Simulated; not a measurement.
# InP (F-43m): modes against uniaxial strain along [110], part 2 of 3

Aim: how do the optical modes of InP (F-43m) shift and split under this strain?

DFT LDA, scalar-relativistic, plane waves, PAW; PAW set soft_1.

So far. Step 3 (Tight relaxation): The forces vanish by symmetry and the pressure is 0.000 GPa, within the tolerances set. The cell now holds 24.73 Å³/atom.

The database entry behind the starting cell differs from later determinations by our own check (0.1 to 0.3 % short, probably kX units), so it need not match the best structure at ambient conditions.

In doubt: the program warns that the response may not be converged on this k-mesh (step 4), which bears on the force constants and all frequencies.

### Step 4. Zone-centre response at rest

The modes at rest are the reference of the series, and the response to a field gives the dielectric tensor and the Born charges.

input.yaml

```yaml
crystal:
  lattice:
    - [0.0, 2.9134906291, 2.9134906291]
    - [2.9134906291, 0.0, 2.9134906291]
    - [2.9134906291, 2.9134906291, 0.0]
  atoms:
    - { symbol: P, position: [0.75, 0.75, 0.75] }
    - { symbol: In, position: [0.0, 0.0, 0.0] }
kpoints:
  mp_grid: { grid: [20, 20, 20] }
hamiltonian:
  xc: lda
  pseudopotentials: { kind: paw, paw: { folder: soft_1 }, xc_functional: pbe }
scf:
  occupations: { method: fixed }
output:
  eigenvalues: true
phonons:
  method: dfpt
  dielectric: true
  rigid_motions: translations
```

The run is started by

```bash
> dft run input.yaml --threads 4 --pin off --max-ram 10240MiB --backend cpu --events-out ev --progress --plain --runs-dir out
```

Numbers of over 12 decimals in the logs are rounded to 6 here.

What it wrote:

```text
[...]
Crystal: 2 atoms, lattice volume = 49.462 Å³
Basis set: ecut = 420 eV, 941 PW (Γ), exchange–correlation on 60×60×60 points (8 copies of the dense FFT grid, shifted against one another)
Bands: 13, of which v1, the nominal top of the filled ones, is band 9 counted from 1 (8 counted from 0)
Symmetry: 24 space group operations
k-points: 1166 of 8000 (irreducible under 4 space group operations, time reversal used)
[...]
SCF iter   1: F=—  HF=-6183.863573 eV  |F-HF|=—  |Δ(HF+E_count)|=         —  Δρ=3.30e-2  dr2=7.93e-1  ethr=3.10e-3  ⟨swp⟩=5.0  Hψ=80860  notcnv=0  defer=2208
[...]
SCF iter   8: F=-6183.604890 eV  HF=-6183.604890 eV  |F-HF|=8.19e-12  |Δ(HF+E_count)|=  6.51e-10  Δρ=1.32e-7  dr2=1.28e-11  ethr=1.00e-12  ⟨swp⟩=10.6  Hψ=115005  notcnv=0
SCF 1 converged in 8 iterations: F = -6183.604890 eV  dr2 = 1.28e-11
[...]
NSCF: frozen V_eff on 1 k-points
DFPT response loops at Γ: preconditioner auto → none (the input reference at scf.mixing.eps_inf says where Resta's filter doesn't serve); β = 0.50; Broyden in place of MSR1
── the response to a field inside a basis, on 22×22×22 k-points: an SCF that follows is theirs, and a resumed run solves both again ──
Bands: 10, of which v1, the nominal top of the filled ones, is band 9 counted from 1 (8 counted from 0)
k-points: 1012
[...]
Eigensolver: Dense (1012 Hₖ)
SCF iter   1: F=—  HF=-6183.602693 eV  |F-HF|=—  |Δ(HF+E_count)|=         —  Δρ=6.44e-5  dr2=3.59e-7  ethr=1.00e-1
[...]
SCF iter   3: F=-6183.602694 eV  HF=-6183.602694 eV  |F-HF|=1.09e-8  |Δ(HF+E_count)|=   5.16e-8  Δρ=4.51e-6  dr2=9.47e-9  ethr=5.86e-10
SCF 1 converged in 3 iterations: F = -6183.602694 eV  dr2 = 9.47e-9
[...]
WARN: field response: ε∞ stands inside a basis, on 22×22×22 points; the force constants stand on the 20×20×20 k-mesh, whose period is 11.28 times the interband length at k = (0.0000, 0.0000, 0.0000), direct gap 0.575 eV, under 14: take them and everything formed from them as unconverged, and compare with a denser kpoints.mp_grid
SCF converged after 8 iterations
Free energy (F): -6183.604890 eV
[...]
Internal energy: -6183.604890 eV  (E = F + TS)
E sigma→0 (E₀):  -6183.604890 eV
Fermi energy:    6.998179 eV
[...]
--- Band table (eV; the first three rows and the last of 1166) ---
  k-point 0: bands = [... 5 lower, -4.6804, 6.9982, 6.9982, 6.9982, 7.5732, 10.9565, 10.9565, 10.9565]
  k-point 1: bands = [... 5 lower, -4.6504, 6.5149, 6.9632, 6.9632, 7.9614, 10.9601, 11.0086, 11.0086]
  k-point 2: bands = [... 5 lower, -4.5613, 5.7763, 6.8665, 6.8665, 8.3969, 11.0254, 11.1505, 11.1505]
  k-point 1165: bands = [... 5 lower, -2.0901, 1.1991, 3.9204, 3.9445, 11.1799, 11.3334, 12.4454, 13.0425]
--- Phonons (Γ-DFPT): 2 representative perturbations + reference, on 1166 of 8000 k-points (Σ response iterations 6) ---
  k mesh reduced under 4 symmetry operations, with k and −k counted as one. Each operation leaves every solved perturbation unchanged. A smaller set is not considered because the run solves the response to a homogeneous field
  ASR residual: 1.133e-4 → 0.000e0 eV/Å²; symmetrization residual: 3.233e-6 eV/Å²
  ASR residual per site (eV/Å²): 1.13e-4 3.98e-5
  Γ frequencies (cm⁻¹): 0.00 0.00 0.00 303.62 303.62 303.62
  ε∞ (high-frequency dielectric tensor):
       11.644464    -0.000000     0.000000
       -0.000000    11.644464     0.000000
        0.000000     0.000000    11.644464
  ε⁰ (static dielectric tensor: ions relaxed, cell fixed):
       14.330477     0.000000     0.000000
        0.000000    14.330477     0.000000
        0.000000     0.000000    14.330477
  ε⁰ − ε∞ (ionic part):
        2.686013     0.000000     0.000000
        0.000000     2.686013     0.000000
        0.000000     0.000000     2.686013
  softest optical mode at Γ: 303.62 cm⁻¹; the repairs (sum rule, projections) moved no ω² at Γ by more than (1.08 cm⁻¹)²
  Born effective charges Z* (e; rows j = field, columns β = displacement):
    site 0:
        -2.46400   -0.00000   -0.00000
        -0.00000   -2.46400   -0.00000
        -0.00000   -0.00000   -2.46400
    site 1:
         2.46400    0.00000    0.00000
         0.00000    2.46400    0.00000
         0.00000    0.00000    2.46400
  Z* charge neutrality: 6.077e-4 e pre-enforcement
  solved inside a basis spanned on kpoints, on 22×22×22 k-points transformed towards the longest dipole: ε∞ is read to err by 3.4e-2, Z* by 1.4e-2 e (field_mesh: kpoints solves on kpoints); Z* is corrected for what the basis lacks
  optical modes at Γ without the LO–TO term, one row a degenerate level:
      ω (cm⁻¹)  modes    IR ((D/Å)²/amu)
        303.62      3            17.2263
  optical modes at Γ + LO–TO along q̂ = [1.0000, 0.0000, 0.0000]:
      ω (cm⁻¹)  modes    IR ((D/Å)²/amu)
        303.62      2            11.4842
        336.82      1             5.7421
  optical modes at Γ + LO–TO along q̂ = [0.0000, 1.0000, 0.0000]:
      ω (cm⁻¹)  modes    IR ((D/Å)²/amu)
        303.62      2            11.4842
        336.82      1             5.7421
  optical modes at Γ + LO–TO along q̂ = [0.0000, 0.0000, 1.0000]:
      ω (cm⁻¹)  modes    IR ((D/Å)²/amu)
        303.62      2            11.4842
        336.82      1             5.7421
```

Elapsed: 2.1 min, on 4 threads of Arm Neoverse V2, shared host; peak memory 3.1 GiB; 8.1 min of CPU time.

In the SCF lines HF is the Harris–Foulkes energy and dr2 the Hartree energy of the density residual, in eV; the loop may stop once dr2 is under the threshold and the program's other checks hold. Hψ counts applications of the Hamiltonian.

This step gave:

| Property | Result |
| --- | --- |
| sum-rule residual before enforcement | 1.13e-4 eV/Å² |
| miss of the charge sum rule | 6.08e-4 e |
| estimated error of the dielectric tensor | 0.03444 |
| estimated error of the Born charges | 0.01413 e |
| point group | -43m |
| highest optical mode at the zone centre (no LO-TO term) | 303.6 cm⁻¹ |
| lowest optical zone-centre mode | 303.6 cm⁻¹ |
| mean high-frequency dielectric constant | 11.64 |
| largest Born charge (third of the trace) | -2.464 e |
| mean static dielectric constant | 14.33 |
| top of the zone-centre spectrum with the field | 336.8 cm⁻¹ |

Without the LO-TO term. Patterns of degenerate modes are one choice out of their space. The modes at Γ (shares of kinetic energy by element, %):

| mode | frequency (cm⁻¹) | symmetry | P % | In % |
| --- | --- | --- | --- | --- |
| 1 | 0.0 | acoustic | 21 | 79 |
| 2 | 0.0 | acoustic | 21 | 79 |
| 3 | 0.0 | acoustic | 21 | 79 |
| 4 | 303.6 | T2 | 79 | 21 |
| 5 | 303.6 | T2 | 79 | 21 |
| 6 | 303.6 | T2 | 79 | 21 |

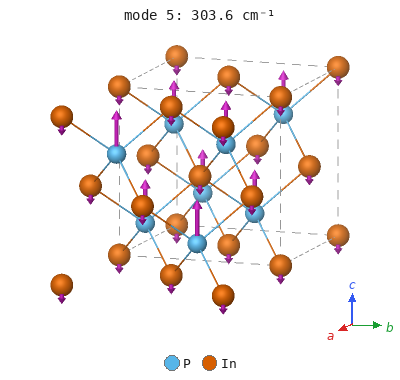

Displacement patterns of mode 5 at Γ; arrows are exaggerated. Bonds to atoms that aren't drawn are left out. 2×1×1 conventional cells are drawn. Some periodic images of atoms are drawn too.

Optical modes at the zone centre, without and with the macroscopic field of the longitudinal modes; each column is sorted by frequency, so a row need not hold one and the same mode. Modes with and without the field, by row:

| rank among optical modes | no field (cm⁻¹) | q along (1, 0, 0) (cm⁻¹) |
| --- | --- | --- |
| 1 | 303.6 | 303.6 |
| 2 | 303.6 | 303.6 |
| 3 | 303.6 | 336.8 |

Born charge (rows field, columns displacement) (e), principal values of the symmetric part by kind of site:

| atom | atoms with these values | low | middle | high | mean |
| --- | --- | --- | --- | --- | --- |
| P1 | 1 | -2.46 | -2.46 | -2.46 | -2.46 |
| In2 | 1 | 2.46 | 2.46 | 2.46 | 2.46 |

In full for P1:

```
-2.46  0.00  0.00
 0.00 -2.46  0.00
 0.00  0.00 -2.46
```

High-frequency dielectric tensor:

```
11.64  0.00  0.00
 0.00 11.64  0.00
 0.00  0.00 11.64
```

Static dielectric tensor (ions relaxed, fixed cell):

```
14.33  0.00  0.00
 0.00 14.33  0.00
 0.00  0.00 14.33
```

Transverse modes. Lines of the infrared spectrum (strongest = 100):

| position (cm⁻¹) | label | relative intensity |
| --- | --- | --- |
| 304 | T2 | 100 |

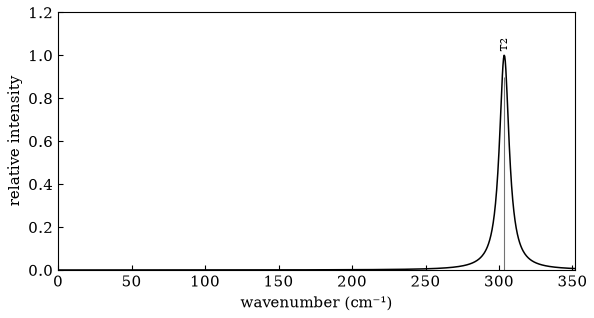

The infrared spectrum, broadened with Lorentzians of width 8 cm⁻¹; bars mark the lines.

Before it was imposed, the acoustic sum rule was missed by 1.1e-4 eV/Å² and the charge sum rule by 6.1e-4 e. Small misses are needed for a sound result but don't prove that mesh and cutoff are converged. The lowest optical mode is real, 304 cm⁻¹.

The log warns of the k mesh: “the force constants stand on the 20×20×20 k-mesh, whose period is 11.28 times the interband length at k = (0.0000, 0.0000, 0.0000), direct gap 0.575 eV, under 14: take them and everything formed from them as unconverged”. So the frequencies of this run count as unconverged too.

### Step 5. Relaxation of a member: uniaxial strain of +4 % along [110]

The cell takes a uniaxial strain of +4 % along [110]. The strained length and the angles are held, while the rest of the cell and the atoms relax.

input.yaml

```yaml
crystal:
  lattice:
    - [0.0586779269, 2.9713523273, 2.8640549586]
    - [2.9713523273, 0.0586779269, 2.8640549586]
    - [3.0300302543, 3.0300302543, 1.0e-10]
  atoms:
    - { symbol: P, position: [0.7525968614, 0.7525968614, 0.7474031386] }
    - { symbol: In, position: [-0.0025968614, -0.0025968614, 0.0025968614] }
  conventional_axes: [[0, 0, 1], [1, -1, 0], [1, 1, -1]]
kpoints:
  mp_grid: { grid: [20, 20, 20] }
hamiltonian:
  xc: lda
  pseudopotentials: { kind: paw, paw: { folder: soft_1 }, xc_functional: pbe }
scf:
  occupations: { method: gaussian, width: 0.02 }
output:
  forces: true
  stress: true
  eigenvalues: true
relax:
  adjacent_minimum: "off"
  f_tol: 0.001
  max_steps: 60
  cell: { stress_tol: 0.01, fix: [a, angles] }
```

What it wrote:

```text
[...]
Crystal: 2 atoms, lattice volume = 50.553 Å³
Basis set: ecut = 420 eV, 973 PW (Γ)
Bands: 13, of which v1, the nominal top of the filled ones, is band 9 counted from 1 (8 counted from 0)
Symmetry: 4 space group operations
[...]
k-points: 1166 of 8000 (time reversal used)
[...]
--- Relaxed structure (3 steps of the walk, 3 accepted, 1 SCFs on fresh bases) ---
[...]
cell:  # Å, volume = 50.2520 Å³
    - [0.058595, 2.971435, 2.846819]
    - [2.971435, 0.058595, 2.846819]
    - [3.0300302543, 3.0300302543, 1.028976885940182e-10]
  atoms:
    - { symbol: P, position: [0.753430, 0.753430, 0.746570] }
    - { symbol: In, position: [-0.0034304, -0.0034304, 0.0034304] }
[key lines of the parts left out:]
SCF converged after 7 iterations
Free energy (F): -6183.583560 eV
Fermi energy:    7.077159 eV
P = ⅓ Tr σ = -1.1414 GPa (-11.414 kbar)
```

It took 71 s on 4 threads; peak memory 1.2 GiB; 4.7 min of CPU time.

The steps of the relaxation:

| step | energy less that of the first step (eV) | largest force component (eV/Å) | pressure (GPa) | volume (Å³) |
| --- | --- | --- | --- | --- |
| 1 | 0.0000 | 0.0653 | -1.49 | 50.55 |
| 2 | -0.0008 | 0.0046 | -1.10 | 50.22 |
| 3 | -0.0008 | 0.0010 | -1.14 | 50.25 |
| 4* | -0.0008 | 0.0010 | -1.14 | 50.25 |

Relaxation steps marked * repeat the geometry before them on a plane-wave basis chosen anew for their cell, so energy and pressure can jump there.

Forces are held to the 4 operations that the run works with; a distortion that breaks them can't arise in this run.

| conventional cell, symmetrised | before | after | change |
| --- | --- | --- | --- |
| a (Å) | 4.119 | 4.119 | +0.0 % |
| b (Å) | 4.285 | 4.285 | +0.0 % |
| c (Å) | 5.728 | 5.694 | -0.6 % |
| volume (Å³/atom) | 25.28 | 25.13 | -0.6 % |

The relaxed structure:

```xyz
2
Lattice="0.0586 2.9714 2.8468 2.9714 0.0586 2.8468 3.0300 3.0300 0.0000" Properties=species:S:1:pos:R:3 pbc="T T T"
P     4.5450    4.5450    4.2898
In    0.0000    0.0000   -0.0195
```

Numbers from this step:

```
pressure          : -1.141 GPa
gap on the k-mesh : 0.3580 eV
volume per atom   : 25.13 Å³
```

The largest force component left is 0.97 meV/Å.

### Step 6. Zone-centre modes of the member: uniaxial strain of +4 % along [110]

The zone-centre modes follow for uniaxial strain of +4 % along [110].

input.yaml, the sections that differ from step 5:

```yaml
crystal:
  lattice:
    - [0.0585954203, 2.9714348339, 2.8468188096]
    - [2.9714348339, 0.0585954203, 2.8468188096]
    - [3.0300302543, 3.0300302543, 1.0e-10]
  atoms:
    - { symbol: P, position: [0.7534303979, 0.7534303979, 0.7465696021] }
    - { symbol: In, position: [-0.0034303979, -0.0034303979, 0.0034303979] }
scf:
  occupations: { method: fixed }
output:
  eigenvalues: true
phonons:
  method: dfpt
# kpoints, hamiltonian: as in step 5
# relax: removed
```

What it wrote:

```text
zone centre: on kpoints.mp_grid the ground state, and the responses unless they are solved on pairs of k-points, stand on 2112 of the mesh's 8000 k-points, reduced under 2 symmetry operations, with k and −k counted as one. Each operation leaves every solved displacement unchanged or reverses it
[...]
Crystal: 2 atoms, lattice volume = 50.252 Å³
Basis set: ecut = 420 eV, 973 PW (Γ), exchange–correlation on 60×60×60 points (8 copies of the dense FFT grid, shifted against one another)
Bands: 13, of which v1, the nominal top of the filled ones, is band 9 counted from 1 (8 counted from 0)
Symmetry: 4 space group operations
k-points: 2112 of 8000 (irreducible under 2 space group operations, time reversal used)
[...]
SCF iter   1: F=—  HF=-6183.835877 eV  |F-HF|=—  |Δ(HF+E_count)|=         —  Δρ=3.23e-2  dr2=7.77e-1  ethr=3.10e-3  ⟨swp⟩=5.0  Hψ=146413  notcnv=0  defer=4115
[...]
SCF iter   9: F=-6183.583561 eV  HF=-6183.583561 eV  |F-HF|=2.73e-12  |Δ(HF+E_count)|=  1.32e-10  Δρ=1.26e-7  dr2=6.61e-12  ethr=1.00e-12  ⟨swp⟩=10.4  Hψ=194961  notcnv=0
SCF 1 converged in 9 iterations: F = -6183.583561 eV  dr2 = 6.61e-12
[...]
SCF converged after 9 iterations
Free energy (F): -6183.583561 eV
[...]
Internal energy: -6183.583561 eV  (E = F + TS)
E sigma→0 (E₀):  -6183.583561 eV
Fermi energy:    6.898173 eV
[...]
--- Band table (eV; the first three rows and the last of 2112) ---
  k-point 0: bands = [... 5 lower, -4.7674, 6.6178, 6.8488, 6.8982, 7.2561, 10.5972, 10.7518, 10.9955]
  k-point 1: bands = [... 5 lower, -4.7392, 6.1855, 6.8027, 6.8142, 7.6698, 10.6241, 10.7851, 11.0400]
  k-point 2: bands = [... 5 lower, -4.6553, 5.4586, 6.7119, 6.7182, 8.1372, 10.6813, 10.9407, 11.1592]
  k-point 2111: bands = [... 5 lower, -2.2440, 1.0936, 4.0846, 4.4824, 8.0858, 8.8234, 16.0484, 16.1406]
[...]
ASR residual: 7.153e-5 → 0.000e0 eV/Å²; symmetrization residual: 5.449e-6 eV/Å²
  ASR residual per site (eV/Å²): 1.91e-5 7.15e-5
  Γ frequencies (cm⁻¹): 0.00 0.00 0.00 291.95 293.48 302.80
  non-analytic LO–TO correction: not included (Born effective charges unavailable; polar crystals: no LO–TO splitting at Γ)
```

Wall time 2.3 min (4 threads); peak memory 3.7 GiB; 8.6 min of CPU time.

Numbers from this step:

```yaml
sum_rule_residual_before_enforcement: 7.15e-5 eV/Å²
point_group: mm2
highest_optical_mode_at_the_zone_centre_no_lo_to_term: 302.8 cm⁻¹
lowest_optical_zone_centre_mode: 291.9 cm⁻¹
```

Without the LO-TO term. Patterns of degenerate modes are one choice out of their space. The modes at Γ (shares of kinetic energy by element, %):

| mode | frequency (cm⁻¹) | symmetry | P % | In % |
| --- | --- | --- | --- | --- |
| 1 | 0.0 | acoustic | 21 | 79 |
| 2 | 0.0 | acoustic | 21 | 79 |
| 3 | 0.0 | acoustic | 21 | 79 |
| 4 | 291.9 | B2 | 79 | 21 |
| 5 | 293.5 | A1 | 79 | 21 |
| 6 | 302.8 | B1 | 79 | 21 |

Without the LO-TO term the lowest optical mode is real, 292 cm⁻¹, and the highest lies at 302.8 cm⁻¹.

### Step 7. A member of the series: uniaxial strain of -4 % along [110]

The cell takes a uniaxial strain of -4 % along [110]. The strained length and the angles are held, while the rest of the cell and the atoms relax.

input.yaml

```yaml
crystal:
  lattice:
    - [-0.0593279168, 2.8562789208, 2.9603934358]
    - [2.8562789208, -0.0593279168, 2.9603934358]
    - [2.7969510039, 2.7969510039, 0.0]
  atoms:
    - { symbol: P, position: [0.7472842472, 0.7472842472, 0.7527157528] }
    - { symbol: In, position: [0.0027157528, 0.0027157528, -0.0027157528] }
  conventional_axes: [[0, 0, 1], [1, -1, 0], [1, 1, -1]]
kpoints:
  mp_grid: { grid: [20, 20, 20] }
hamiltonian:
  xc: lda
  pseudopotentials: { kind: paw, paw: { folder: soft_1 }, xc_functional: pbe }
scf:
  occupations: { method: gaussian, width: 0.02 }
output:
  forces: true
  stress: true
  eigenvalues: true
relax:
  adjacent_minimum: "off"
  f_tol: 0.001
  max_steps: 60
  cell: { stress_tol: 0.01, fix: [a, angles] }
```

What it wrote:

```text
[...]
Crystal: 2 atoms, lattice volume = 48.283 Å³
Basis set: ecut = 420 eV, 929 PW (Γ)
Bands: 13, of which v1, the nominal top of the filled ones, is band 9 counted from 1 (8 counted from 0)
Symmetry: 4 space group operations
[...]
k-points: 1166 of 8000 (time reversal used)
[...]
--- Relaxed structure (3 steps of the walk, 3 accepted, 1 SCFs on fresh bases) ---
[...]
cell:  # Å, volume = 48.5459 Å³
    - [-0.059821, 2.856772, 2.975514]
    - [2.856772, -0.059821, 2.975514]
    - [2.7969510039, 2.7969510039, -4.723956201847867e-11]
  atoms:
    - { symbol: P, position: [0.746355, 0.746355, 0.753645] }
    - { symbol: In, position: [0.00364459, 0.00364459, -0.00364459] }
[key lines of the parts left out:]
SCF converged after 6 iterations
Free energy (F): -6183.580767 eV
Fermi energy:    7.677166 eV
P = ⅓ Tr σ = 1.3135 GPa (13.135 kbar)
```

Elapsed: 71 s, on 4 threads; peak memory 1.1 GiB.

(Part 2 of 3 ends here.)

[Logs are printed without paths, hosts, clocks, repeated set-up lines and the standing remarks that a program may print on its own settings, such as how far it seeks lower states.]

[Hosts, paths, dates, database ids (printed as entryN), source tags and the programs' standing remarks are cut or masked in the printed files.]
